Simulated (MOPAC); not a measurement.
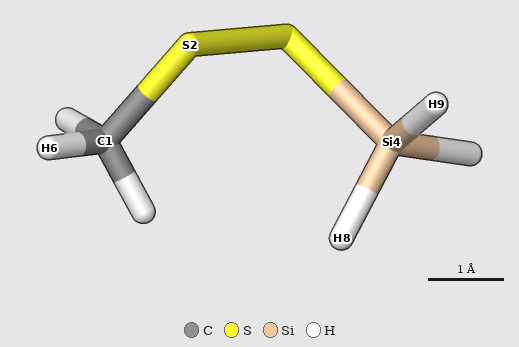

Figure 1. The input geometry (stick view, seen at a tilt; atoms are numbered from 1 in the order of the input). Bond lengths as drawn: C–H 1.08 to 1.10 Å, C–S 1.79 Å, H–Si 1.47 to 1.50 Å, S–S 2.06 Å and S–Si 2.15 Å.

**Geometry relaxation, with input and output: CH6S2Si (part 1 of 2)**

System: CH6S2Si.
Method: PM6-DH+, closed shell, dispersion DH+ (MOPAC 23.2.5).

The atoms were displaced at random from an optimised geometry.

### The input (ch6s2si.mop)
```
PM6-DH+ CYCLES=300 DISP PRECISE GNORM=0.02 GRADIENTS THREADS=1 AUX(PRECISION=6)
CH6S2Si
CSS[SiH3]
C     -0.852082     1.366858    -1.043346
S      0.376303     1.503890     0.254846
S      1.682064    -0.021282    -0.194108
Si     0.688445    -1.494966     1.022919
H     -0.373804     1.488980    -2.030359
H     -1.561693     2.175624    -0.901010
H     -1.368494     0.417074    -0.996963
H     -0.708521    -1.638939     0.591609
H      0.733009    -1.092863     2.465346
H      1.432942    -2.765376     0.813722
```

Run on 1 thread of Intel Xeon (Granite Rapids), 64 GiB of memory available, shared host.

Launch command:
```bash
mopac ch6s2si.mop
```

### Output
```
MOPAC v23.2.5
PM6-DH+ CALCULATION RESULTS

 *  PM6-DH+    - CORRECT DISPERSION AND HYDROGEN BOND TERMS USING PM6-DH+
 *  PRECISE    - TIGHTER CRITERIA TO BE USED
 *  THREADS=1  - MULTI-THREADING NOT USED
 *  CYCLES=    - DO A MAXIMUM OF 300 STEPS
 *  GNORM      - EXIT WHEN GRADIENT NORM DROPS BELOW 0.020
 *  AUX        - OUTPUT AUXILIARY INFORMATION
 *  GRADIENTS  - ALL GRADIENTS TO BE PRINTED
 *  DISP       - PRINT DISPERSION AND HYDROGEN BOND ENERGIES
PM6-DH+ CYCLES=300 DISP PRECISE GNORM=0.02 GRADIENTS THREADS=1 AUX(PRECISION=6)
 CH6S2Si
 CSS[SiH3]
   ATOM   CHEMICAL          X               Y               Z
  NUMBER   SYMBOL      (ANGSTROMS)     (ANGSTROMS)     (ANGSTROMS)

     1       C         -0.85208200  *   1.36685800  *  -1.04334600  *
     2       S          0.37630300  *   1.50389000  *   0.25484600  *
     3       S          1.68206400  *  -0.02128200  *  -0.19410800  *
     4      Si          0.68844500  *  -1.49496600  *   1.02291900  *
     5       H         -0.37380400  *   1.48898000  *  -2.03035900  *
     6       H         -1.56169300  *   2.17562400  *  -0.90101000  *
     7       H         -1.36849400  *   0.41707400  *  -0.99696300  *
     8       H         -0.70852100  *  -1.63893900  *   0.59160900  *
     9       H          0.73300900  *  -1.09286300  *   2.46534600  *
    10       H          1.43294200  *  -2.76537600  *   0.81372200  *

          CARTESIAN COORDINATES

    NO.       ATOM           X           Y           Z

     1         C         -0.8521      1.3669     -1.0433
     2         S          0.3763      1.5039      0.2548
     3         S          1.6821     -0.0213     -0.1941
     4        Si          0.6884     -1.4950      1.0229
     5         H         -0.3738      1.4890     -2.0304
     6         H         -1.5617      2.1756     -0.9010
     7         H         -1.3685      0.4171     -0.9970
     8         H         -0.7085     -1.6389      0.5916
     9         H          0.7330     -1.0929      2.4653
    10         H          1.4329     -2.7654      0.8137

 "Third-Generation Hydrogen-Bonding Corrections for Semiempirical QM Methods and Force Fields"

           Empirical Formula: C H6 S2 Si  =    10 atoms

      MOLECULAR POINT GROUP   :   C1

      RHF CALCULATION, NO. OF DOUBLY OCCUPIED LEVELS = 13

          Geometry optimization using EF

          *********************************************
          *                                           *
          *                 WARNING                   *
          *                                           *
          *********************************************

          Dispersion parameters missing for Silicon

          *********************************************
          *                                           *
          *              END OF WARNING               *
          *                                           *
          *********************************************

          DIAGONAL MATRIX USED AS START HESSIAN
```

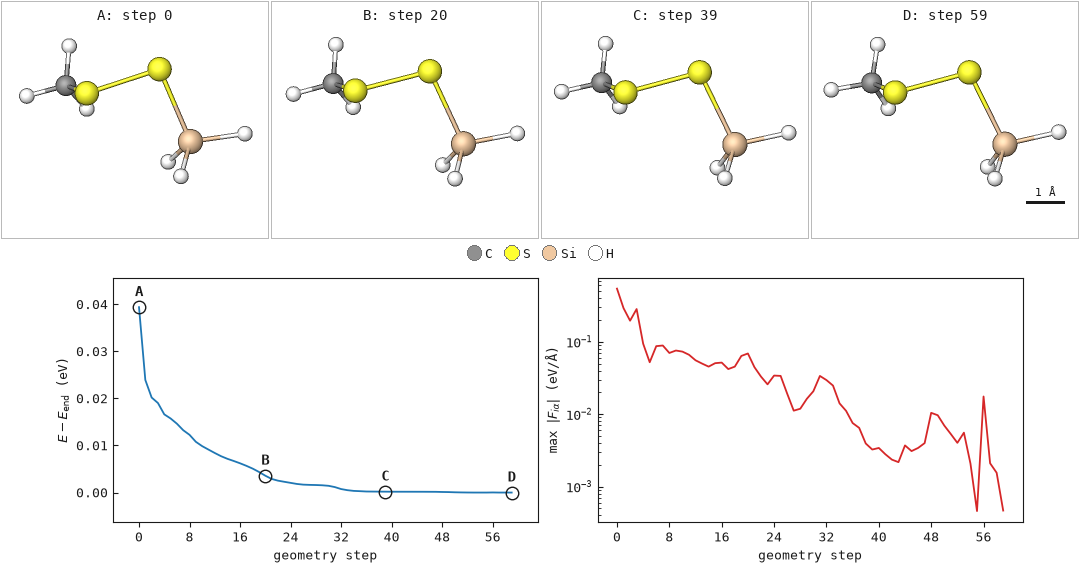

Figure 2. Frames of the relaxation (ball-and-stick view, seen at a tilt) above the curves, on which the letters mark them (steps are counted from 0).

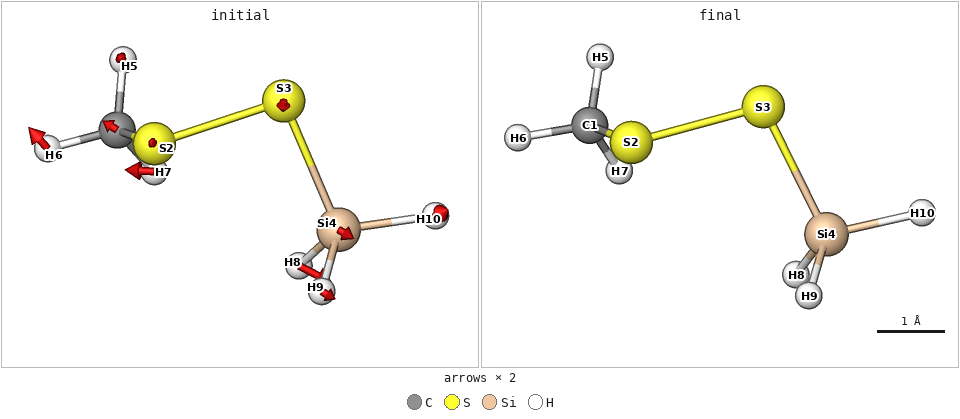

Figure 3. Before (left) and after (right) the relaxation, at one scale (ball-and-stick view, seen at a tilt). The red arrows give the displacements, magnified 2 times. H8 moves most after the best rigid fit: 0.29 Å. Largest moves by element: H 0.29 Å, Si 0.14 Å, C 0.13 Å, S 0.11 Å. Distances before and after: S3–Si4 2.154 → 2.174 Å, Si4–H9 1.498 → 1.479 Å, C1–H6 1.085 → 1.100 Å, C1–H7 1.082 → 1.097 Å. Among the angles that change: S2–S3–Si4 95.2° → 101.5°, S2–C1–H5 110.0° → 112.3°, S3–Si4–H10 105.9° → 103.8°. Over 59 geometry steps the energy falls by 0.039 eV. The largest force component goes from 0.54 to 0.00047 eV/Å. (Atoms are counted from 1 in the order of the input.)

```
 CYCLE:     1 TIME:   0.008 TIME LEFT:  2.00D  GRAD.:    27.981 HEAT: -7.997008
 CYCLE:     2 TIME:   0.008 TIME LEFT:  2.00D  GRAD.:    12.543 HEAT: -8.353762
 CYCLE:     3 TIME:   0.016 TIME LEFT:  2.00D  GRAD.:     9.072 HEAT: -8.439801
 CYCLE:     4 TIME:   0.000 TIME LEFT:  2.00D  GRAD.:     9.715 HEAT: -8.466806
 CYCLE:     5 TIME:   0.008 TIME LEFT:  2.00D  GRAD.:     4.497 HEAT: -8.522292
 CYCLE:     6 TIME:   0.000 TIME LEFT:  2.00D  GRAD.:     3.200 HEAT: -8.542381
 CYCLE:     7 TIME:   0.000 TIME LEFT:  2.00D  GRAD.:     3.947 HEAT: -8.568070
 CYCLE:     8 TIME:   0.008 TIME LEFT:  2.00D  GRAD.:     4.085 HEAT: -8.599959
 CYCLE:     9 TIME:   0.000 TIME LEFT:  2.00D  GRAD.:     3.477 HEAT: -8.622634
 CYCLE:    10 TIME:   0.008 TIME LEFT:  2.00D  GRAD.:     3.219 HEAT: -8.656820
 CYCLE:    11 TIME:   0.000 TIME LEFT:  2.00D  GRAD.:     2.916 HEAT: -8.678035
 CYCLE:    12 TIME:   0.008 TIME LEFT:  2.00D  GRAD.:     2.867 HEAT: -8.694986
 CYCLE:    13 TIME:   0.000 TIME LEFT:  2.00D  GRAD.:     2.617 HEAT: -8.711701
 CYCLE:    14 TIME:   0.008 TIME LEFT:  2.00D  GRAD.:     2.625 HEAT: -8.727431
 CYCLE:    15 TIME:   0.000 TIME LEFT:  2.00D  GRAD.:     2.340 HEAT: -8.740172
 CYCLE:    16 TIME:   0.008 TIME LEFT:  2.00D  GRAD.:     2.196 HEAT: -8.750801
 CYCLE:    17 TIME:   0.000 TIME LEFT:  2.00D  GRAD.:     2.314 HEAT: -8.762079
 CYCLE:    18 TIME:   0.000 TIME LEFT:  2.00D  GRAD.:     2.375 HEAT: -8.774514
 CYCLE:    19 TIME:   0.008 TIME LEFT:  2.00D  GRAD.:     2.424 HEAT: -8.788270
 CYCLE:    20 TIME:   0.000 TIME LEFT:  2.00D  GRAD.:     2.644 HEAT: -8.804582
 CYCLE:    21 TIME:   0.008 TIME LEFT:  2.00D  GRAD.:     2.819 HEAT: -8.822918
 CYCLE:    22 TIME:   0.000 TIME LEFT:  2.00D  GRAD.:     2.538 HEAT: -8.838691
 CYCLE:    23 TIME:   0.008 TIME LEFT:  2.00D  GRAD.:     1.924 HEAT: -8.847191
 CYCLE:    24 TIME:   0.000 TIME LEFT:  2.00D  GRAD.:     1.535 HEAT: -8.852725
 CYCLE:    25 TIME:   0.008 TIME LEFT:  2.00D  GRAD.:     1.480 HEAT: -8.858027
 CYCLE:    26 TIME:   0.000 TIME LEFT:  2.00D  GRAD.:     1.358 HEAT: -8.863329
 CYCLE:    27 TIME:   0.008 TIME LEFT:  2.00D  GRAD.:     0.909 HEAT: -8.866631
 CYCLE:    28 TIME:   0.000 TIME LEFT:  2.00D  GRAD.:     0.625 HEAT: -8.867861
 CYCLE:    29 TIME:   0.008 TIME LEFT:  2.00D  GRAD.:     0.650 HEAT: -8.868574
 CYCLE:    30 TIME:   0.000 TIME LEFT:  2.00D  GRAD.:     0.873 HEAT: -8.869821
 CYCLE:    31 TIME:   0.008 TIME LEFT:  2.00D  GRAD.:     1.244 HEAT: -8.872356
 CYCLE:    32 TIME:   0.000 TIME LEFT:  2.00D  GRAD.:     1.836 HEAT: -8.878609
 CYCLE:    33 TIME:   0.008 TIME LEFT:  2.00D  GRAD.:     1.780 HEAT: -8.888346
 CYCLE:    34 TIME:   0.008 TIME LEFT:  2.00D  GRAD.:     1.141 HEAT: -8.893863
 CYCLE:    35 TIME:   0.000 TIME LEFT:  2.00D  GRAD.:     0.907 HEAT: -8.897353
 CYCLE:    36 TIME:   0.008 TIME LEFT:  2.00D  GRAD.:     0.794 HEAT: -8.898720
 CYCLE:    37 TIME:   0.000 TIME LEFT:  2.00D  GRAD.:     0.417 HEAT: -8.900318
 CYCLE:    38 TIME:   0.008 TIME LEFT:  2.00D  GRAD.:     0.297 HEAT: -8.900660
 CYCLE:    39 TIME:   0.000 TIME LEFT:  2.00D  GRAD.:     0.283 HEAT: -8.900938
 CYCLE:    40 TIME:   0.000 TIME LEFT:  2.00D  GRAD.:     0.225 HEAT: -8.901079
 CYCLE:    41 TIME:   0.008 TIME LEFT:  2.00D  GRAD.:     0.226 HEAT: -8.901352
 CYCLE:    42 TIME:   0.000 TIME LEFT:  2.00D  GRAD.:     0.152 HEAT: -8.901414
 CYCLE:    43 TIME:   0.008 TIME LEFT:  2.00D  GRAD.:     0.104 HEAT: -8.901466
 CYCLE:    44 TIME:   0.000 TIME LEFT:  2.00D  GRAD.:     0.099 HEAT: -8.901492
 CYCLE:    45 TIME:   0.000 TIME LEFT:  2.00D  GRAD.:     0.167 HEAT: -8.901559
 CYCLE:    46 TIME:   0.008 TIME LEFT:  2.00D  GRAD.:     0.136 HEAT: -8.901599
 CYCLE:    47 TIME:   0.000 TIME LEFT:  2.00D  GRAD.:     0.195 HEAT: -8.901770
 CYCLE:    48 TIME:   0.008 TIME LEFT:  2.00D  GRAD.:     0.236 HEAT: -8.901897
 CYCLE:    49 TIME:   0.000 TIME LEFT:  2.00D  GRAD.:     0.570 HEAT: -8.902668
 CYCLE:    50 TIME:   0.008 TIME LEFT:  2.00D  GRAD.:     0.445 HEAT: -8.903167
 CYCLE:    51 TIME:   0.000 TIME LEFT:  2.00D  GRAD.:     0.340 HEAT: -8.904192
 CYCLE:    52 TIME:   0.008 TIME LEFT:  2.00D  GRAD.:     0.309 HEAT: -8.904829
 CYCLE:    53 TIME:   0.000 TIME LEFT:  2.00D  GRAD.:     0.256 HEAT: -8.905215
 CYCLE:    54 TIME:   0.008 TIME LEFT:  2.00D  GRAD.:     0.286 HEAT: -8.905449
 CYCLE:    55 TIME:   0.000 TIME LEFT:  2.00D  GRAD.:     0.084 HEAT: -8.905467
 CYCLE:    56 TIME:   0.000 TIME LEFT:  2.00D  GRAD.:     0.026 HEAT: -8.905489
 CYCLE:    57 TIME:   0.008 TIME LEFT:  2.00D  GRAD.:     0.732 HEAT: -8.904966
 CYCLE:    58 TIME:   0.000 TIME LEFT:  2.00D  GRAD.:     0.087 HEAT: -8.905503
 CYCLE:    59 TIME:   0.008 TIME LEFT:  2.00D  GRAD.:     0.065 HEAT: -8.905481
 CYCLE:    60 TIME:   0.000 TIME LEFT:  2.00D  GRAD.:     0.017 HEAT: -8.905500

     GRADIENT =  0.01721 IS LESS THAN CUTOFF =  0.02000

 -------------------------------------------------------------------------------
 PM6-DH+ CYCLES=300 DISP PRECISE GNORM=0.02 GRADIENTS THREADS=1 AUX(PRECISION=6)
 CH6S2Si
 CSS[SiH3]

     GEOMETRY OPTIMISED USING EIGENVECTOR FOLLOWING (EF).
     SCF FIELD WAS ACHIEVED

                              PM6-DH+ CALCULATION

          FINAL HEAT OF FORMATION =         -8.90550 KCAL/MOL =     -37.26061 KJ/MOL

          TOTAL ENERGY            =     -14444.96570 KCAL/MOL = ELECTRONIC ENERGY + CORE-CORE REPULSION
          ENERGY OF ATOMS         =      14436.43919 KCAL/MOL
                              SUM =         -8.52651 KCAL/MOL
          DISPERSION ENERGY       =         -0.37899 KCAL/MOL
                              SUM =         -8.90550 KCAL/MOL = FINAL HEAT OF FORMATION

          TOTAL ENERGY            =       -626.39300 EV
          ELECTRONIC ENERGY       =      -2001.35067 EV
          CORE-CORE REPULSION     =       1374.95767 EV
          COSMO AREA              =        145.09 SQUARE ANGSTROMS
          COSMO VOLUME            =        142.14 CUBIC ANGSTROMS

          GRADIENT NORM           =          0.01721          =       0.00544 PER ATOM
          IONIZATION POTENTIAL    =          8.686568 EV
          HOMO LUMO ENERGIES (EV) =         -8.687 -1.280
          NO. OF FILLED LEVELS    =         13
          MOLECULAR WEIGHT        =        110.2639         POINT GROUP:  C1

          MOLECULAR DIMENSIONS (Angstroms)

            Atom       Atom       Distance
            H    10    H     6     6.30743
            H     5    H     9     3.56318
            H     8    S     3     2.77422

          SCF CALCULATIONS        =         63

          WALL-CLOCK TIME         =      0.242 SECONDS
          COMPUTATION TIME        =      0.238 SECONDS

       FINAL  POINT  AND  DERIVATIVES
```
